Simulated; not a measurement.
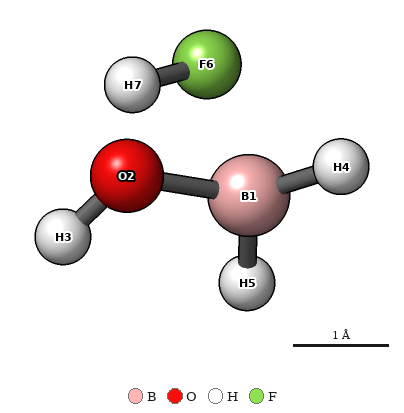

*The input geometry (ball-and-stick view, seen at a tilt; atoms are numbered from 1 in the order of the input).*

**Molecular dynamics of BH$_{4}$OF (part 1 of 3)**

- system: BH$_{4}$OF
- method: RKS CAM-B3LYP/cc-pVDZ

It belongs to a series of runs on one base structure; here: dynamics from the highest image of the converged band. Figures and captions count atoms from 1; the log counts them from 0 in places.

Input
```yaml
crystal:
  periodic: [false, false, false]
  atoms:
    - { symbol: B, position_ang: [0.029514, 0.074496, 0.122955] }
    - { symbol: O, position_ang: [0.008674, -0.014341, 1.626574] }
    - { symbol: H, position_ang: [-0.85042, -0.319475, 1.949743] }
    - { symbol: H, position_ang: [1.114833, -0.14096, -0.339202] }
    - { symbol: H, position_ang: [-0.994166, -0.257934, -0.414444] }
    - { symbol: F, position_ang: [-0.050704, 1.738324, 0.353863] }
    - { symbol: H, position_ang: [-0.044131, 1.24209, 1.34861] }
basis:
  gaussian: { orbitals: cc-pVDZ }
hamiltonian:
  xc: cam_b3lyp
md:
  timestep: 0.5
  n_steps: 200
  ensemble: nve
  temperature: 100.0
  initial_velocities: maxwell_boltzmann
  seed: 9605
```

Hardware: 1 thread of Arm Neoverse V2, 24 GiB of memory available, shared host.

Launch command:
```bash
dft run input.yaml --threads 1 --pin off --max-ram 2048MiB --backend cpu --events-out ev --progress --plain --runs-dir out
```

Log
```
Engine: dft, aarch64-unknown-linux-gnu
Functional definition: CAM-B3LYP
  parameter alpha = 0.19
  parameter beta = 0.46
  parameter omega = 0.33/bohr
  parameter ac = 0.81
  exchange = (1 - alpha - beta)*b88_x + beta*b88_x_sr(omega) + alpha*exact_x + beta*exact_x_lr(omega)
  correlation = (1 - ac)*vwn5_c + ac*lyp_c
642 factors; integrals over basis functions are off by at most 3.5e-4 eV
206 factors; integrals over basis functions are off by at most 1.1e-6 eV
mean field evaluation 1: about -5501.4223 eV, gradient 4.0e1 eV
mean field evaluation 2: about -5500.9208 eV, gradient 4.5e1 eV
mean field evaluation 4: about -5504.0708 eV, gradient 1.8e0 eV
mean field evaluation 8: about -5504.0697 eV, gradient 1.0e-2 eV
mean field -5504.06973963 eV, -202.2708321391 hartree, gradient 4.8e-5 eV, S^2 0.000000; 0 other end points of the search recorded, 0 dependent functions left out
the calculation of the forces begins
reference -5504.06983100 eV, -202.2708354967 hartree; 13, 13 occupied and 49, 49 virtual orbitals, 642 factors
md step     0: t =     0.00 fs  T =   100.0 K  F+E_penalty+E_count = -5504.06973963 eV  E_kin = 0.064630 eV  conserved = -5504.00510964 eV  (22 SCF iters)
these checks for a lower state are left out or cut short: starts, cluster_reference, orbital_swaps, neighbouring_geometries, increment
642 factors; integrals over basis functions are off by at most 3.5e-4 eV
206 factors; integrals over basis functions are off by at most 1.1e-6 eV
mean field evaluation 16: about -5504.0675 eV, gradient 4.2e-2 eV
mean field -5504.06753996 eV, -202.2707513026 hartree, gradient 3.3e-5 eV, S^2 0.000000; 0 other end points of the search recorded, 0 dependent functions left out
the calculation of the forces begins
reference -5504.06763143 eV, -202.2707546641 hartree; 13, 13 occupied and 49, 49 virtual orbitals, 642 factors
md step     1: t =     0.50 fs  T =    96.7 K  F+E_penalty+E_count = -5504.06753996 eV  E_kin = 0.062485 eV  conserved = -5504.00505521 eV  (25 SCF iters)
[... from here on the SCF iterations and repeated set-up lines of each step are left out, up to the last step ...]
md step     2: t =     1.00 fs  T =    87.2 K  F+E_penalty+E_count = -5504.06130624 eV  E_kin = 0.056384 eV  conserved = -5504.00492217 eV  (26 SCF iters)
md step     3: t =     1.50 fs  T =    74.8 K  F+E_penalty+E_count = -5504.05311101 eV  E_kin = 0.048347 eV  conserved = -5504.00476364 eV  (26 SCF iters)
md step     4: t =     2.00 fs  T =    63.1 K  F+E_penalty+E_count = -5504.04543785 eV  E_kin = 0.040802 eV  conserved = -5504.00463598 eV  (26 SCF iters)
md step     5: t =     2.50 fs  T =    55.3 K  F+E_penalty+E_count = -5504.04029142 eV  E_kin = 0.035710 eV  conserved = -5504.00458107 eV  (23 SCF iters)
md step     6: t =     3.00 fs  T =    52.5 K  F+E_penalty+E_count = -5504.03853572 eV  E_kin = 0.033921 eV  conserved = -5504.00461424 eV  (23 SCF iters)
md step     7: t =     3.50 fs  T =    54.1 K  F+E_penalty+E_count = -5504.03965790 eV  E_kin = 0.034940 eV  conserved = -5504.00471832 eV  (26 SCF iters)
md step     8: t =     4.00 fs  T =    57.6 K  F+E_penalty+E_count = -5504.04204642 eV  E_kin = 0.037199 eV  conserved = -5504.00484743 eV  (25 SCF iters)
md step     9: t =     4.50 fs  T =    60.0 K  F+E_penalty+E_count = -5504.04371565 eV  E_kin = 0.038773 eV  conserved = -5504.00494257 eV  (25 SCF iters)
md step    10: t =     5.00 fs  T =    59.2 K  F+E_penalty+E_count = -5504.04321594 eV  E_kin = 0.038257 eV  conserved = -5504.00495911 eV  (25 SCF iters)
md step    11: t =     5.50 fs  T =    54.8 K  F+E_penalty+E_count = -5504.04030576 eV  E_kin = 0.035412 eV  conserved = -5504.00489357 eV  (25 SCF iters)
md step    12: t =     6.00 fs  T =    48.3 K  F+E_penalty+E_count = -5504.03598755 eV  E_kin = 0.031197 eV  conserved = -5504.00479050 eV  (25 SCF iters)
md step    13: t =     6.50 fs  T =    41.9 K  F+E_penalty+E_count = -5504.03182390 eV  E_kin = 0.027108 eV  conserved = -5504.00471591 eV  (25 SCF iters)
md step    14: t =     7.00 fs  T =    37.5 K  F+E_penalty+E_count = -5504.02894382 eV  E_kin = 0.024233 eV  conserved = -5504.00471100 eV  (25 SCF iters)
md step    15: t =     7.50 fs  T =    35.1 K  F+E_penalty+E_count = -5504.02742503 eV  E_kin = 0.022662 eV  conserved = -5504.00476345 eV  (25 SCF iters)
md step    16: t =     8.00 fs  T =    33.5 K  F+E_penalty+E_count = -5504.02647143 eV  E_kin = 0.021650 eV  conserved = -5504.00482179 eV  (25 SCF iters)
md step    17: t =     8.50 fs  T =    31.5 K  F+E_penalty+E_count = -5504.02518106 eV  E_kin = 0.020344 eV  conserved = -5504.00483709 eV  (23 SCF iters)
md step    18: t =     9.00 fs  T =    28.6 K  F+E_penalty+E_count = -5504.02329286 eV  E_kin = 0.018498 eV  conserved = -5504.00479483 eV  (26 SCF iters)
md step    19: t =     9.50 fs  T =    25.9 K  F+E_penalty+E_count = -5504.02142623 eV  E_kin = 0.016709 eV  conserved = -5504.00471743 eV  (26 SCF iters)
md step    20: t =    10.00 fs  T =    24.9 K  F+E_penalty+E_count = -5504.02075413 eV  E_kin = 0.016109 eV  conserved = -5504.00464559 eV  (26 SCF iters)
md step    21: t =    10.50 fs  T =    27.5 K  F+E_penalty+E_count = -5504.02237847 eV  E_kin = 0.017762 eV  conserved = -5504.00461660 eV  (23 SCF iters)
md step    22: t =    11.00 fs  T =    34.2 K  F+E_penalty+E_count = -5504.02674363 eV  E_kin = 0.022094 eV  conserved = -5504.00465000 eV  (22 SCF iters)
md step    23: t =    11.50 fs  T =    44.2 K  F+E_penalty+E_count = -5504.03332307 eV  E_kin = 0.028581 eV  conserved = -5504.00474194 eV  (25 SCF iters)
md step    24: t =    12.00 fs  T =    55.4 K  F+E_penalty+E_count = -5504.04068016 eV  E_kin = 0.035815 eV  conserved = -5504.00486550 eV  (25 SCF iters)
md step    25: t =    12.50 fs  T =    64.9 K  F+E_penalty+E_count = -5504.04690000 eV  E_kin = 0.041924 eV  conserved = -5504.00497619 eV  (25 SCF iters)
md step    26: t =    13.00 fs  T =    70.0 K  F+E_penalty+E_count = -5504.05029553 eV  E_kin = 0.045271 eV  conserved = -5504.00502466 eV  (25 SCF iters)
md step    27: t =    13.50 fs  T =    69.9 K  F+E_penalty+E_count = -5504.05017474 eV  E_kin = 0.045197 eV  conserved = -5504.00497782 eV  (25 SCF iters)
md step    28: t =    14.00 fs  T =    65.7 K  F+E_penalty+E_count = -5504.04733308 eV  E_kin = 0.042490 eV  conserved = -5504.00484260 eV  (25 SCF iters)
md step    29: t =    14.50 fs  T =    60.7 K  F+E_penalty+E_count = -5504.04391526 eV  E_kin = 0.039239 eV  conserved = -5504.00467583 eV  (25 SCF iters)
md step    30: t =    15.00 fs  T =    58.7 K  F+E_penalty+E_count = -5504.04252273 eV  E_kin = 0.037961 eV  conserved = -5504.00456187 eV  (25 SCF iters)
md step    31: t =    15.50 fs  T =    62.4 K  F+E_penalty+E_count = -5504.04492357 eV  E_kin = 0.040361 eV  conserved = -5504.00456305 eV  (25 SCF iters)
md step    32: t =    16.00 fs  T =    71.9 K  F+E_penalty+E_count = -5504.05111366 eV  E_kin = 0.046437 eV  conserved = -5504.00467689 eV  (25 SCF iters)
md step    33: t =    16.50 fs  T =    84.3 K  F+E_penalty+E_count = -5504.05935269 eV  E_kin = 0.054514 eV  conserved = -5504.00483857 eV  (25 SCF iters)
md step    34: t =    17.00 fs  T =    96.2 K  F+E_penalty+E_count = -5504.06714000 eV  E_kin = 0.062174 eV  conserved = -5504.00496574 eV  (25 SCF iters)
md step    35: t =    17.50 fs  T =   104.4 K  F+E_penalty+E_count = -5504.07247184 eV  E_kin = 0.067465 eV  conserved = -5504.00500687 eV  (25 SCF iters)
md step    36: t =    18.00 fs  T =   107.8 K  F+E_penalty+E_count = -5504.07465430 eV  E_kin = 0.069695 eV  conserved = -5504.00495964 eV  (23 SCF iters)
md step    37: t =    18.50 fs  T =   107.5 K  F+E_penalty+E_count = -5504.07436822 eV  E_kin = 0.069509 eV  conserved = -5504.00485914 eV  (25 SCF iters)
md step    38: t =    19.00 fs  T =   105.8 K  F+E_penalty+E_count = -5504.07314451 eV  E_kin = 0.068391 eV  conserved = -5504.00475355 eV  (25 SCF iters)
md step    39: t =    19.50 fs  T =   105.1 K  F+E_penalty+E_count = -5504.07261474 eV  E_kin = 0.067931 eV  conserved = -5504.00468360 eV  (22 SCF iters)
md step    40: t =    20.00 fs  T =   107.1 K  F+E_penalty+E_count = -5504.07386681 eV  E_kin = 0.069196 eV  conserved = -5504.00467034 eV  (23 SCF iters)
md step    41: t =    20.50 fs  T =   112.0 K  F+E_penalty+E_count = -5504.07710826 eV  E_kin = 0.072398 eV  conserved = -5504.00471075 eV  (26 SCF iters)
md step    42: t =    21.00 fs  T =   119.0 K  F+E_penalty+E_count = -5504.08171543 eV  E_kin = 0.076936 eV  conserved = -5504.00477923 eV  (26 SCF iters)
md step    43: t =    21.50 fs  T =   126.6 K  F+E_penalty+E_count = -5504.08664173 eV  E_kin = 0.081806 eV  conserved = -5504.00483590 eV  (26 SCF iters)
md step    44: t =    22.00 fs  T =   133.4 K  F+E_penalty+E_count = -5504.09103947 eV  E_kin = 0.086195 eV  conserved = -5504.00484409 eV  (26 SCF iters)
md step    45: t =    22.50 fs  T =   139.3 K  F+E_penalty+E_count = -5504.09481568 eV  E_kin = 0.090023 eV  conserved = -5504.00479307 eV  (26 SCF iters)
md step    46: t =    23.00 fs  T =   145.5 K  F+E_penalty+E_count = -5504.09877562 eV  E_kin = 0.094063 eV  conserved = -5504.00471263 eV  (25 SCF iters)
md step    47: t =    23.50 fs  T =   153.9 K  F+E_penalty+E_count = -5504.10415110 eV  E_kin = 0.099489 eV  conserved = -5504.00466179 eV  (25 SCF iters)
md step    48: t =    24.00 fs  T =   165.6 K  F+E_penalty+E_count = -5504.11170567 eV  E_kin = 0.107016 eV  conserved = -5504.00468930 eV  (25 SCF iters)
md step    49: t =    24.50 fs  T =   179.8 K  F+E_penalty+E_count = -5504.12101107 eV  E_kin = 0.116217 eV  conserved = -5504.00479370 eV  (25 SCF iters)
md step    50: t =    25.00 fs  T =   194.3 K  F+E_penalty+E_count = -5504.13047724 eV  E_kin = 0.125558 eV  conserved = -5504.00491970 eV  (25 SCF iters)
md step    51: t =    25.50 fs  T =   206.1 K  F+E_penalty+E_count = -5504.13818611 eV  E_kin = 0.133190 eV  conserved = -5504.00499581 eV  (25 SCF iters)
md step    52: t =    26.00 fs  T =   213.5 K  F+E_penalty+E_count = -5504.14297686 eV  E_kin = 0.137997 eV  conserved = -5504.00498024 eV  (25 SCF iters)
md step    53: t =    26.50 fs  T =   217.0 K  F+E_penalty+E_count = -5504.14509711 eV  E_kin = 0.140217 eV  conserved = -5504.00488059 eV  (25 SCF iters)
md step    54: t =    27.00 fs  T =   218.7 K  F+E_penalty+E_count = -5504.14610333 eV  E_kin = 0.141361 eV  conserved = -5504.00474269 eV  (25 SCF iters)
md step    55: t =    27.50 fs  T =   222.1 K  F+E_penalty+E_count = -5504.14816328 eV  E_kin = 0.143539 eV  conserved = -5504.00462438 eV  (23 SCF iters)
md step    56: t =    28.00 fs  T =   229.9 K  F+E_penalty+E_count = -5504.15315499 eV  E_kin = 0.148584 eV  conserved = -5504.00457125 eV  (25 SCF iters)
md step    57: t =    28.50 fs  T =   243.4 K  F+E_penalty+E_count = -5504.16193964 eV  E_kin = 0.157336 eV  conserved = -5504.00460348 eV  (25 SCF iters)
md step    58: t =    29.00 fs  T =   262.0 K  F+E_penalty+E_count = -5504.17403433 eV  E_kin = 0.169323 eV  conserved = -5504.00471153 eV  (25 SCF iters)
md step    59: t =    29.50 fs  T =   283.0 K  F+E_penalty+E_count = -5504.18776051 eV  E_kin = 0.182901 eV  conserved = -5504.00485925 eV  (25 SCF iters)
md step    60: t =    30.00 fs  T =   303.0 K  F+E_penalty+E_count = -5504.20082062 eV  E_kin = 0.195828 eV  conserved = -5504.00499276 eV  (25 SCF iters)
md step    61: t =    30.50 fs  T =   318.9 K  F+E_penalty+E_count = -5504.21114813 eV  E_kin = 0.206090 eV  conserved = -5504.00505806 eV  (25 SCF iters)
md step    62: t =    31.00 fs  T =   329.1 K  F+E_penalty+E_count = -5504.21774675 eV  E_kin = 0.212722 eV  conserved = -5504.00502520 eV  (25 SCF iters)
md step    63: t =    31.50 fs  T =   334.6 K  F+E_penalty+E_count = -5504.22113888 eV  E_kin = 0.216229 eV  conserved = -5504.00490952 eV  (25 SCF iters)
md step    64: t =    32.00 fs  T =   337.8 K  F+E_penalty+E_count = -5504.22311342 eV  E_kin = 0.218343 eV  conserved = -5504.00477033 eV  (25 SCF iters)
md step    65: t =    32.50 fs  T =   342.2 K  F+E_penalty+E_count = -5504.22581382 eV  E_kin = 0.221136 eV  conserved = -5504.00467805 eV  (25 SCF iters)
md step    66: t =    33.00 fs  T =   349.7 K  F+E_penalty+E_count = -5504.23067169 eV  E_kin = 0.226003 eV  conserved = -5504.00466857 eV  (25 SCF iters)
md step    67: t =    33.50 fs  T =   360.7 K  F+E_penalty+E_count = -5504.23785820 eV  E_kin = 0.233135 eV  conserved = -5504.00472348 eV  (25 SCF iters)
md step    68: t =    34.00 fs  T =   374.1 K  F+E_penalty+E_count = -5504.24654502 eV  E_kin = 0.241753 eV  conserved = -5504.00479232 eV  (25 SCF iters)
md step    69: t =    34.50 fs  T =   388.1 K  F+E_penalty+E_count = -5504.25565646 eV  E_kin = 0.250823 eV  conserved = -5504.00483360 eV  (25 SCF iters)
md step    70: t =    35.00 fs  T =   401.8 K  F+E_penalty+E_count = -5504.26451508 eV  E_kin = 0.259678 eV  conserved = -5504.00483748 eV  (25 SCF iters)
md step    71: t =    35.50 fs  T =   415.0 K  F+E_penalty+E_count = -5504.27301763 eV  E_kin = 0.268196 eV  conserved = -5504.00482173 eV  (24 SCF iters)
md step    72: t =    36.00 fs  T =   427.9 K  F+E_penalty+E_count = -5504.28138814 eV  E_kin = 0.276577 eV  conserved = -5504.00481136 eV  (25 SCF iters)
md step    73: t =    36.50 fs  T =   440.9 K  F+E_penalty+E_count = -5504.28979901 eV  E_kin = 0.284977 eV  conserved = -5504.00482161 eV  (25 SCF iters)
md step    74: t =    37.00 fs  T =   453.8 K  F+E_penalty+E_count = -5504.29812565 eV  E_kin = 0.293274 eV  conserved = -5504.00485160 eV  (24 SCF iters)
md step    75: t =    37.50 fs  T =   465.8 K  F+E_penalty+E_count = -5504.30594359 eV  E_kin = 0.301056 eV  conserved = -5504.00488797 eV  (25 SCF iters)
md step    76: t =    38.00 fs  T =   476.3 K  F+E_penalty+E_count = -5504.31272322 eV  E_kin = 0.307810 eV  conserved = -5504.00491293 eV  (25 SCF iters)
md step    77: t =    38.50 fs  T =   484.6 K  F+E_penalty+E_count = -5504.31810393 eV  E_kin = 0.313193 eV  conserved = -5504.00491112 eV  (25 SCF iters)
md step    78: t =    39.00 fs  T =   490.9 K  F+E_penalty+E_count = -5504.32213753 eV  E_kin = 0.317264 eV  conserved = -5504.00487397 eV  (25 SCF iters)
md step    79: t =    39.50 fs  T =   496.1 K  F+E_penalty+E_count = -5504.32542398 eV  E_kin = 0.320620 eV  conserved = -5504.00480395 eV  (25 SCF iters)
md step    80: t =    40.00 fs  T =   501.8 K  F+E_penalty+E_count = -5504.32906163 eV  E_kin = 0.324340 eV  conserved = -5504.00472128 eV  (25 SCF iters)
md step    81: t =    40.50 fs  T =   510.1 K  F+E_penalty+E_count = -5504.33431785 eV  E_kin = 0.329653 eV  conserved = -5504.00466529 eV  (25 SCF iters)
md step    82: t =    41.00 fs  T =   522.0 K  F+E_penalty+E_count = -5504.34202371 eV  E_kin = 0.337346 eV  conserved = -5504.00467735 eV  (25 SCF iters)
md step    83: t =    41.50 fs  T =   537.2 K  F+E_penalty+E_count = -5504.35196045 eV  E_kin = 0.347191 eV  conserved = -5504.00476963 eV  (25 SCF iters)
md step    84: t =    42.00 fs  T =   553.6 K  F+E_penalty+E_count = -5504.36269567 eV  E_kin = 0.357789 eV  conserved = -5504.00490670 eV  (25 SCF iters)
md step    85: t =    42.50 fs  T =   568.0 K  F+E_penalty+E_count = -5504.37212614 eV  E_kin = 0.367103 eV  conserved = -5504.00502321 eV  (25 SCF iters)
md step    86: t =    43.00 fs  T =   577.7 K  F+E_penalty+E_count = -5504.37846298 eV  E_kin = 0.373398 eV  conserved = -5504.00506543 eV  (25 SCF iters)
md step    87: t =    43.50 fs  T =   581.8 K  F+E_penalty+E_count = -5504.38105080 eV  E_kin = 0.376030 eV  conserved = -5504.00502079 eV  (25 SCF iters)
md step    88: t =    44.00 fs  T =   581.2 K  F+E_penalty+E_count = -5504.38056976 eV  E_kin = 0.375652 eV  conserved = -5504.00491805 eV  (25 SCF iters)
md step    89: t =    44.50 fs  T =   578.4 K  F+E_penalty+E_count = -5504.37861302 eV  E_kin = 0.373809 eV  conserved = -5504.00480376 eV  (24 SCF iters)
md step    90: t =    45.00 fs  T =   576.0 K  F+E_penalty+E_count = -5504.37697253 eV  E_kin = 0.372254 eV  conserved = -5504.00471807 eV  (25 SCF iters)
md step    91: t =    45.50 fs  T =   576.1 K  F+E_penalty+E_count = -5504.37700502 eV  E_kin = 0.372323 eV  conserved = -5504.00468206 eV  (25 SCF iters)
md step    92: t =    46.00 fs  T =   579.6 K  F+E_penalty+E_count = -5504.37928979 eV  E_kin = 0.374593 eV  conserved = -5504.00469659 eV  (25 SCF iters)
md step    93: t =    46.50 fs  T =   586.2 K  F+E_penalty+E_count = -5504.38360132 eV  E_kin = 0.378852 eV  conserved = -5504.00474936 eV  (25 SCF iters)
md step    94: t =    47.00 fs  T =   594.6 K  F+E_penalty+E_count = -5504.38910217 eV  E_kin = 0.384281 eV  conserved = -5504.00482105 eV  (23 SCF iters)
md step    95: t =    47.50 fs  T =   603.1 K  F+E_penalty+E_count = -5504.39465876 eV  E_kin = 0.389771 eV  conserved = -5504.00488819 eV  (24 SCF iters)
md step    96: t =    48.00 fs  T =   610.1 K  F+E_penalty+E_count = -5504.39922391 eV  E_kin = 0.394298 eV  conserved = -5504.00492635 eV  (25 SCF iters)
md step    97: t =    48.50 fs  T =   614.7 K  F+E_penalty+E_count = -5504.40221617 eV  E_kin = 0.397295 eV  conserved = -5504.00492102 eV  (25 SCF iters)
md step    98: t =    49.00 fs  T =   617.1 K  F+E_penalty+E_count = -5504.40372544 eV  E_kin = 0.398843 eV  conserved = -5504.00488238 eV  (25 SCF iters)
md step    99: t =    49.50 fs  T =   618.1 K  F+E_penalty+E_count = -5504.40434567 eV  E_kin = 0.399502 eV  conserved = -5504.00484396 eV  (25 SCF iters)
md step   100: t =    50.00 fs  T =   618.7 K  F+E_penalty+E_count = -5504.40467074 eV  E_kin = 0.399834 eV  conserved = -5504.00483671 eV  (25 SCF iters)
md step   101: t =    50.50 fs  T =   618.9 K  F+E_penalty+E_count = -5504.40483844 eV  E_kin = 0.399979 eV  conserved = -5504.00485952 eV  (25 SCF iters)
md step   102: t =    51.00 fs  T =   618.4 K  F+E_penalty+E_count = -5504.40454611 eV  E_kin = 0.399667 eV  conserved = -5504.00487893 eV  (25 SCF iters)
md step   103: t =    51.50 fs  T =   616.9 K  F+E_penalty+E_count = -5504.40353640 eV  E_kin = 0.398675 eV  conserved = -5504.00486101 eV  (25 SCF iters)
md step   104: t =    52.00 fs  T =   614.7 K  F+E_penalty+E_count = -5504.40209623 eV  E_kin = 0.397294 eV  conserved = -5504.00480205 eV  (25 SCF iters)
md step   105: t =    52.50 fs  T =   613.3 K  F+E_penalty+E_count = -5504.40111846 eV  E_kin = 0.396388 eV  conserved = -5504.00473076 eV  (25 SCF iters)
md step   106: t =    53.00 fs  T =   614.3 K  F+E_penalty+E_count = -5504.40168060 eV  E_kin = 0.396995 eV  conserved = -5504.00468584 eV  (25 SCF iters)
md step   107: t =    53.50 fs  T =   618.6 K  F+E_penalty+E_count = -5504.40446294 eV  E_kin = 0.399772 eV  conserved = -5504.00469100 eV  (25 SCF iters)
```

Timing: the CAM-B3LYP/cc-pVDZ dynamics run behind this (7 atoms in its input) took 4.2 min on one thread of Arm Neoverse V2. The machine was shared, and the program was a development build.
